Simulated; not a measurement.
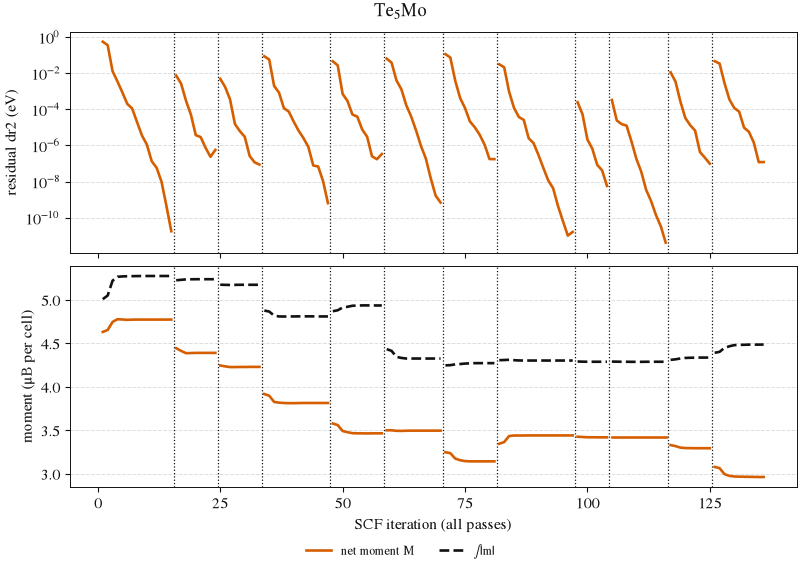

Plot: SCF iterations of a calculation: density residual dr2, magnetic moments. Te₅Mo (P6/mmm, 6 atoms in the cell); DFT PBE, scalar-relativistic, plane waves, PAW; cutoff 420 eV, 6×6×8 k-mesh, Gaussian smearing of 0.1 eV, collinear spins. Each stretch between dotted lines is the SCF of one geometry step of a relaxation. dr2 is the charge part; the magnetisation has a residual of its own. Pass 10 re-solves the same geometry on a plane-wave basis chosen afresh for the new cell.

It did not finish: the time limit cut it off after 136 iterations in all. There are 12 passes, of 15, 9, 9, 14, 11, 12, 11, 16, 7, 12, 9 and 11 iterations. In pass 12, the residual goes from 0.05 at the first step to 1.2 × 10⁻⁷ at the last. The residual starts near 0.5 and ends near 10⁻⁷ eV. The net moment goes from 4.6 to 3.0 μB per cell, though in an unconverged run this needn't be final.

A run of the PBE cell relaxation behind this (6 atoms in its input) was stopped at its time limit after 10 min of wall time on one thread of Arm Neoverse V2, with a peak memory of 0.86 GiB. The host was shared with other jobs. The program was a development build.
